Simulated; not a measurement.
# NiI2 (1T sheet): how robust is the cRPA U?

Aim: hold the target of a cRPA run on NiI2 (1T sheet) and move one thing at a time.

Program: an electronic-structure code. Level of theory: constrained RPA on PBE, plane waves, PAW. Results are calculated unless marked as measured.

**1. Starting point**

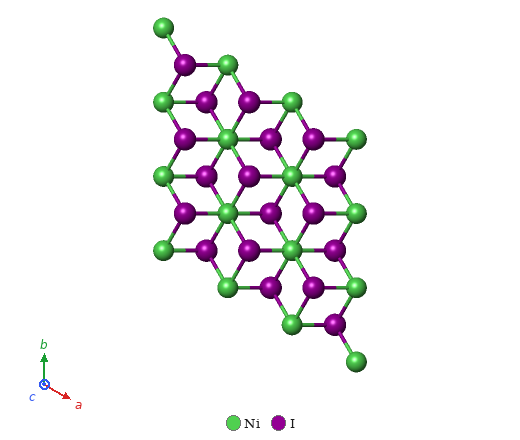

The starting structure, seen from above (nickel green, iodine purple). 3×3×1 cells are drawn. Some periodic images of atoms are drawn too.

The cell holds 3 atoms: 1 Ni and 2 I. Cell: a = 3.858 Å, b = 3.858 Å, c = 30.653 Å, α = 90.0°, β = 90.0°, γ = 120.0°. Vacuum lies along c.

The structure was relaxed with PBE. The structure was generated from a model, not taken from a measurement. The runs that relaxed it are not among those shown. The program's search for lower electronic states was switched off, so nothing shows that the state found is the lowest. Spin-orbit coupling is left out unless a step names it. The default PAW set here is soft_2. Its files were made with PBE. The Coulomb interaction is cut off across the vacuum.

**2. Base: Ni eg, bands v1 to c1, 6×6×1 mesh, medium accuracy**

Constrained RPA screens the interaction with every transition except those inside the target bands, which a later many-body model would treat itself.

input.yaml reads:

```yaml
crystal:
  lattice:
    - [0.0, 2.72826226, 2.72826226]
    - [2.72826226, -2.72826226, 0.0]
    - [17.69777555, 17.69777555, -17.69777555]
  atoms:
    - { symbol: Ni, position: [0.0, 0.0, 0.3168766563] }
    - { symbol: I, position: [0.3333333333, 0.6666666667, 0.3661364787] }
    - { symbol: I, position: [0.6666666667, 0.3333333333, 0.2676168338] }
  periodic: [true, true, false]
kpoints:
  mp_grid: { grid: [6, 6, 1] }
hamiltonian:
  xc: pbe
scf:
  occupations: { method: gaussian, width: 0.08 }
  n_extra_bands: 19
  max_iter: 150
  lower_state_search: "off"
output:
  crpa:
    kmesh: [6, 6, 1]
    target_bands: [v1, c1]
    projections: [{ species: Ni, l: d, shell: 3, orbitals: [dz2, dx2-y2] }]
  local_orbitals:
    kmesh: [12, 12, 1]
    orbitals: [{ species: Ni, l: d, shell: 3, orbitals: [dz2, dx2-y2] }]
    window: { bands: [v1, c1] }
    seedname: lo
```

On the command line:

```console
$ dft run input.yaml --threads 8 --pin off --max-ram 14745MiB --backend cpu --events-out ev --progress --plain --runs-dir out
```

Numbers of over 12 decimals in the logs are rounded to 6 here.

What it wrote:

```text
scf.n_extra_bands = 19 over 26 filled bands (N_el = 52.0): the run solves 45 bands
Engine: dft, aarch64-unknown-linux-gnu
Pseudopotentials: kind: paw
Pseudopotential: Ni, paw, valence charge 18, recommended cutoff 420 eV (normal), Ni.paw
Pseudopotential: I, paw, valence charge 17, recommended cutoff 420 eV (normal), I.paw
Functional definition: PBE
  parameter kappa = 0.804
  parameter beta = 0.066725
  exchange = pbe_x(kappa = kappa, mu = beta*pi^2/3)
  correlation = pbe_c(beta = beta)
Crystal: 3 atoms, lattice volume = 395.196 Å³
Basis set: ecut = 420 eV, 7795 PW (Γ)
Bands: 45, of which v1, the nominal top of the filled ones, is band 26 counted from 1 (25 counted from 0)
Symmetry: 12 space group operations
Space group: P-3m1 (ITA 164), of the structure as read, at distance tolerance 7.3e-5 Å
k-points: 7 of 36
Non-local potential: Ni, projectors of the file, l = 0: 3, l = 1: 2, l = 2: 3, l = 3: 1
Non-local potential: I, projectors of the file, l = 0: 2, l = 1: 2, l = 2: 2, l = 3: 2
PAW form: soft (Blöchl's): semilocal exchange-correlation on the pseudo side does not see the compensation charge
PAW one-centre angular grid: Ni, 590 points (default); XC on 64 Gauss nodes
PAW one-centre angular grid: I, 590 points (default); XC on 64 Gauss nodes
Initial density: superposition of atomic densities (neutral atoms: chi_scale 0, normalization atom), corrected by the library's trained network
Initial wavefunctions: pseudopotential atomic-orbital guess
Functional: x = pbe(κ = 0.804, μ = 0.219515), c = pbe(β = 0.066725)
SCF iter   1: F=—  HF=-20865.594861 eV  |F-HF|=—  |Δ(HF+E_count)|=         —  Δρ=1.25e-3  dr2=4.34e-3  ethr=1.77e-3  ⟨swp⟩=11.1  Hψ=2090  notcnv=0  defer=52
preconditioner: auto → LDOS  [insulator: Δε(μ)=0.092 eV  Ē_g=11.687 eV  σ=0.080 eV  W_gap=0.52  n_scr=48 (ndim 8)  ℏωp=9.2 eV  f_vac=0.772  D(μ)=3.60/eV (n_scr^D=12)  ε∞_Penn≈1.6  β→1.0]
SCF iter   2: F=—  HF=-20865.593363 eV  |F-HF|=—  |Δ(HF+E_count)|=   1.50e-3  Δρ=9.70e-4  dr2=5.45e-3  ethr=8.35e-6  ⟨swp⟩=4.0  Hψ=747  notcnv=0  defer=82
SCF iter   3: F=—  HF=-20865.592136 eV  |F-HF|=—  |Δ(HF+E_count)|=   1.23e-3  Δρ=5.40e-4  dr2=6.86e-4  ethr=8.35e-6  ⟨swp⟩=3.1  Hψ=566  notcnv=0  defer=82
SCF iter   4: F=—  HF=-20865.591960 eV  |F-HF|=—  |Δ(HF+E_count)|=   1.75e-4  Δρ=1.45e-4  dr2=4.49e-5  ethr=1.32e-6  ⟨swp⟩=3.0  Hψ=483  notcnv=0  defer=82
SCF iter   5: F=—  HF=-20865.592030 eV  |F-HF|=—  |Δ(HF+E_count)|=   6.94e-5  Δρ=2.91e-5  dr2=1.96e-6  ethr=8.63e-8  ⟨swp⟩=3.0  Hψ=459  notcnv=0  defer=82
SCF iter   6: F=—  HF=-20865.592030 eV  |F-HF|=—  |Δ(HF+E_count)|=   3.77e-7  Δρ=6.18e-6  dr2=2.31e-7  ethr=3.77e-9  ⟨swp⟩=3.0  Hψ=468  notcnv=0  defer=80
SCF iter   7: F=—  HF=-20865.592030 eV  |F-HF|=—  |Δ(HF+E_count)|=   1.52e-7  Δρ=1.34e-5  dr2=5.16e-7  ethr=1.92e-10  ⟨swp⟩=25.3  Hψ=2539  notcnv=0
SCF iter   8: F=—  HF=-20865.592030 eV  |F-HF|=—  |Δ(HF+E_count)|=   1.34e-7  Δρ=1.17e-5  dr2=3.74e-7  ethr=4.44e-10  ⟨swp⟩=1.0  Hψ=233  notcnv=0
SCF iter   9: F=-20865.592030 eV  HF=-20865.592030 eV  |F-HF|=3.35e-7  |Δ(HF+E_count)|=   2.06e-7  Δρ=3.53e-6  dr2=4.60e-8  ethr=1.92e-10  ⟨swp⟩=7.0  Hψ=1117  notcnv=0
SCF 1 converged in 9 iterations: F = -20865.592030 eV  dr2 = 4.60e-8
[...]
NSCF: frozen V_eff on 22 k-points
NSCF: frozen V_eff on 7 k-points
[...]
cRPA screening: q 1/36
cRPA screening: q 2/36
cRPA screening: q 8/36 (q-point 3)
cRPA screening: q 14/36 (q-point 4)
cRPA screening: q 17/36 (q-point 8)
cRPA screening: q 23/36 (q-point 9)
cRPA screening: q 35/36 (q-point 15)
SCF converged after 9 iterations
Free energy (F): -20865.592030 eV
Harris-Foulkes:  -20865.592030 eV  (|F-HF|=3.35e-7)
Internal energy: -20865.580429 eV  (E = F + TS)
E sigma→0 (E₀):  -20865.586230 eV
Entropy (-TS):   -0.011602 eV (-3.867 meV/atom)
Fermi energy:    -4.874219 eV
--- Per-component energies (eV) ---
  E_band       = -1849.599042
  E_kinetic    = 659.706910
  E_local      = -124804.468719  (includes V_loc(G=0)·N_el)
  E_nonlocal   = 462.425826
  E_hartree    = 61783.080666
  E_xc         = -338.778082
  E_vxc        = -363.690097  (∫ρ·V_xc dr)
  E_paw        = -11268.509649  (= ΣΔE_a)
  E_vpaw       = -1369.699398  (= ΣTr[D̂ρ^β])
  E_aug_tail   = 0.000478  (compensation charges beyond the density's cutoff)
  E_ewald      = 52640.962142
  E_smearing   = -0.011602  (= −TS)
  E_closure    = 0.000000  (closes the sum)
  Σ components = -20865.592030   (vs F -20865.592030, Δ=0.00e0)
--- Band table (eV; the first three rows and the last of 7) ---
  k-point 0: bands = [... 22 lower, -6.1593, -5.8510, -5.8510, -4.3072, -4.3072, -1.2388, -0.4802, -0.4359, ... 15 higher]
  k-point 1: bands = [... 22 lower, -6.3355, -5.8530, -5.8088, -5.0348, -4.4602, -0.5620, -0.2764, -0.1180, ... 15 higher]
  k-point 2: bands = [... 22 lower, -6.4042, -6.0281, -5.9631, -4.9525, -4.5526, -1.5536, 0.0477, 0.4662, ... 15 higher]
  k-point 6: bands = [... 22 lower, -6.2601, -6.0037, -6.0037, -5.0458, -5.0458, -1.0513, 1.0856, 1.0856, ... 15 higher]
  the weakly bound empty levels are not read free of the cell's end (no_gap_told)
--- cRPA (band scheme, projected local orbitals): target bands 26..27 (1-based), 2 Wannier function(s), 6×6×1 mesh, 54 bands' worth read of 59 solved, ecut_chi 136.0 eV, v(q+G=0) probe_charge, pair densities all_electron ---
  χ-basis size per q: N_G = 1394..1463
  window electrons = 2.0000, filled by tetrahedron_uncorrected; constrained ε̄⁻¹(q = 0, 0) head = 0.568592; min gauge Gram eig = 0.3658
  Kanamori averages over each shell's own Wannier functions (sites counted from 0, functions from 1):
    Site 0, 3D, 2 of 5 d orbitals (Wannier functions 1, 2; wannier90's mr 1, 4):
      screened: U = 2.2421 eV, U' = 1.6783 eV, J = 0.2819 eV
      screened, to within: U = 4.8e-3 eV, U' = 4.8e-3 eV, J = 5.0e-4 eV
      bare: V = 11.5906 eV, V' = 10.6496 eV, J = 0.4705 eV
  Hermiticity witness max|P − P†| over intra, direct and exchange elements: 1.07e-14 eV (screened), 6.47e-18 eV (bare)
  Reality witness max|Im| over intra, direct and exchange elements: 6.62e-15 eV (screened), 3.18e-17 eV (bare)
```

Run time: 2.6 min. Hardware: 8 threads of Arm Neoverse V2, shared host; peak memory 3.2 GiB.

The column dr2 measures how far the density is from self-consistency, as an energy; F and HF (Harris–Foulkes) agree once it is small.

This step gave:

```
U                                                 : 2.242 eV
U prime (inter-orbital)                           : 1.678 eV
J                                                 : 0.2819 eV
bare V                                            : 11.59 eV
bare J                                            : 0.4705 eV
stated bound on U                                 : 0.004799 eV
U over bare V                                     : 0.1934
electrons in the window                           : 2.000
head of the constrained inverse dielectric matrix : 0.5686
least eigenvalue of the projection's overlap      : 0.3658
target functions                                  : 2
bands in the sums                                 : 54
r.m.s. miss of the model bands                    : 5.61e-4 eV
width of the target bands                         : 0.9087 eV
weight of the projected orbitals in the window    : 0.5233
```

On the Ni eg shell, screening brings the on-site interaction from 11.6 eV down to U = 2.24 eV.

**3. Changed: 3×3×1 mesh**

Changes to input.yaml since step 2:

```diff
@@ -21,9 +21,4 @@
   crpa:
-    kmesh: [6, 6, 1]
+    kmesh: [3, 3, 1]
     target_bands: [v1, c1]
     projections: [{ species: Ni, l: d, shell: 3, orbitals: [dz2, dx2-y2] }]
-  local_orbitals:
-    kmesh: [12, 12, 1]
-    orbitals: [{ species: Ni, l: d, shell: 3, orbitals: [dz2, dx2-y2] }]
-    window: { bands: [v1, c1] }
-    seedname: lo
```

What it wrote:

```text
[...]
Crystal: 3 atoms, lattice volume = 395.196 Å³
Basis set: ecut = 420 eV, 7795 PW (Γ)
Bands: 45, of which v1, the nominal top of the filled ones, is band 26 counted from 1 (25 counted from 0)
Symmetry: 12 space group operations
[...]
k-points: 7 of 36
[...]
SCF iter   1: F=—  HF=-20865.594861 eV  |F-HF|=—  |Δ(HF+E_count)|=         —  Δρ=1.25e-3  dr2=4.34e-3  ethr=1.77e-3  ⟨swp⟩=11.1  Hψ=2090  notcnv=0  defer=52
[...]
SCF iter   9: F=-20865.592030 eV  HF=-20865.592030 eV  |F-HF|=3.35e-7  |Δ(HF+E_count)|=   2.06e-7  Δρ=3.53e-6  dr2=4.60e-8  ethr=1.92e-10  ⟨swp⟩=7.0  Hψ=1117  notcnv=0
SCF 1 converged in 9 iterations: F = -20865.592030 eV  dr2 = 4.60e-8
[...]
NSCF: frozen V_eff on 3 k-points
[...]
cRPA screening: q 1/9
cRPA screening: q 2/9
cRPA screening: q 8/9 (q-point 5)
SCF converged after 9 iterations
Free energy (F): -20865.592030 eV
[...]
Internal energy: -20865.580429 eV  (E = F + TS)
E sigma→0 (E₀):  -20865.586230 eV
Entropy (-TS):   -0.011602 eV (-3.867 meV/atom)
Fermi energy:    -4.874219 eV
[...]
--- Band table (eV; the first three rows and the last of 7) ---
  k-point 0: bands = [... 22 lower, -6.1593, -5.8510, -5.8510, -4.3072, -4.3072, -1.2388, -0.4802, -0.4359, ... 15 higher]
  k-point 1: bands = [... 22 lower, -6.3355, -5.8530, -5.8088, -5.0348, -4.4602, -0.5620, -0.2764, -0.1180, ... 15 higher]
  k-point 2: bands = [... 22 lower, -6.4042, -6.0281, -5.9631, -4.9525, -4.5526, -1.5536, 0.0477, 0.4662, ... 15 higher]
  k-point 6: bands = [... 22 lower, -6.2601, -6.0037, -6.0037, -5.0458, -5.0458, -1.0513, 1.0856, 1.0856, ... 15 higher]
  the weakly bound empty levels are not read free of the cell's end (no_gap_told)
[...]
χ-basis size per q: N_G = 1394..1463
[...]
Site 0, 3D, 2 of 5 d orbitals (Wannier functions 1, 2; wannier90's mr 1, 4):
      screened: U = 2.2215 eV, U' = 1.6650 eV, J = 0.2782 eV
      screened, to within: U = 5.3e-3 eV, U' = 5.3e-3 eV, J = 5.7e-4 eV
      bare: V = 11.5083 eV, V' = 10.5869 eV, J = 0.4607 eV
[...]
```

Wall time 43 s (8 threads); peak memory 2.9 GiB; 5 min of CPU time.

Numbers from this step:

| Item | Value |
| --- | --- |
| U | 2.221 eV |
| U prime (inter-orbital) | 1.665 eV |
| J | 0.2782 eV |
| bare V | 11.51 eV |
| bare J | 0.4607 eV |
| stated bound on U | 0.005276 eV |
| U over bare V | 0.1930 |
| electrons in the window | 2.000 |
| head of the constrained inverse dielectric matrix | 0.5328 |
| least eigenvalue of the projection's overlap | 0.3658 |
| target functions | 2 |
| bands in the sums | 54 |
| width of the target bands | 0.9087 eV |
| weight of the projected orbitals in the window | 0.5233 |

On the Ni eg shell, screening brings the on-site interaction from 11.5 eV down to U = 2.22 eV.

**4. Changed: accuracy low**

Changes to input.yaml since step 3:

```diff
@@ -21,4 +21,5 @@
   crpa:
-    kmesh: [3, 3, 1]
+    kmesh: [6, 6, 1]
     target_bands: [v1, c1]
     projections: [{ species: Ni, l: d, shell: 3, orbitals: [dz2, dx2-y2] }]
+    accuracy: low
```

What it wrote:

```text
[...]
Crystal: 3 atoms, lattice volume = 395.196 Å³
Basis set: ecut = 420 eV, 7795 PW (Γ)
Bands: 45, of which v1, the nominal top of the filled ones, is band 26 counted from 1 (25 counted from 0)
Symmetry: 12 space group operations
[...]
k-points: 7 of 36
[...]
the weakly bound empty levels are not read free of the cell's end (no_gap_told)
[...]
χ-basis size per q: N_G = 1394..1463
[...]
Site 0, 3D, 2 of 5 d orbitals (Wannier functions 1, 2; wannier90's mr 1, 4):
      screened: U = 2.2402 eV, U' = 1.6799 eV, J = 0.2802 eV
      screened, to within: U = 7.4e-2 eV, U' = 7.4e-2 eV, J = 6.5e-3 eV
      bare: V = 11.5906 eV, V' = 10.6496 eV, J = 0.4705 eV
[...]
[key lines of the parts left out:]
SCF converged after 9 iterations
Free energy (F): -20865.592030 eV
Fermi energy:    -4.874219 eV
```

Run time: 1.9 min. Hardware: 8 threads; peak memory 3.1 GiB.

Numbers from this step:

```yaml
u: 2.240 eV
u_prime_inter_orbital: 1.680 eV
j: 0.2802 eV
bare_v: 11.59 eV
bare_j: 0.4705 eV
stated_bound_on_u: 0.07355 eV
u_over_bare_v: 0.1933
electrons_in_the_window: 2.000
head_of_the_constrained_inverse_dielectric_matrix: 0.5686
least_eigenvalue_of_the_projection_s_overlap: 0.3658
target_functions: 2
bands_in_the_sums: 54
width_of_the_target_bands: 0.9087 eV
weight_of_the_projected_orbitals_in_the_window: 0.5233
```

On the Ni eg shell, screening brings the on-site interaction from 11.6 eV down to U = 2.24 eV.

**5. Changed: sums over states on smooth products**

Changes to input.yaml since step 4:

```diff
@@ -24,2 +24,5 @@
     projections: [{ species: Ni, l: d, shell: 3, orbitals: [dz2, dx2-y2] }]
-    accuracy: low
+    accuracy: sum_over_states
+    pair_densities: pseudo
+    n_empty_bands: 52
+    ecut_chi: 136
```

What it wrote:

```text
[...]
Crystal: 3 atoms, lattice volume = 395.196 Å³
Basis set: ecut = 420 eV, 7795 PW (Γ)
Bands: 45, of which v1, the nominal top of the filled ones, is band 26 counted from 1 (25 counted from 0)
Symmetry: 12 space group operations
[...]
k-points: 7 of 36
[...]
χ-basis size per q: N_G = 1394..1463
[...]
U and J over all bands: no bound (output.crpa.accuracy: sum_over_states); those below are of the sums over the bands read on the sphere of ecut_chi alone
[...]
Site 0, 3D, 2 of 5 d orbitals (Wannier functions 1, 2; wannier90's mr 1, 4):
      screened: U = 2.6437 eV, U' = 1.8541 eV, J = 0.3948 eV
      bare: V = 11.5906 eV, V' = 10.6496 eV, J = 0.4705 eV
[...]
[key lines of the parts left out:]
SCF converged after 9 iterations
Free energy (F): -20865.592030 eV
Fermi energy:    -4.874219 eV
```

Run time: 15 s. Hardware: 8 threads; peak memory 1.3 GiB.

This variant gives U = 2.64 eV against 2.24 eV. It is a finite sum over empty states with no bound on its error and stays out of the table below.

(Part 1 of 2 ends here.)

[Paths, hosts, dates, memory and timing lines, banners, echoed tables and standing remarks are left out of the program output.]

[Logs are printed without paths, hosts, clocks, repeated set-up lines and the standing remarks that a program may print on its own settings, such as how far it seeks lower states.]

[Runs of the session that timed out or met a known fault of the program may be left out.]

[Hosts, paths, dates, database ids (printed as entryN), source tags and the programs' standing remarks are cut or masked in the printed files.]
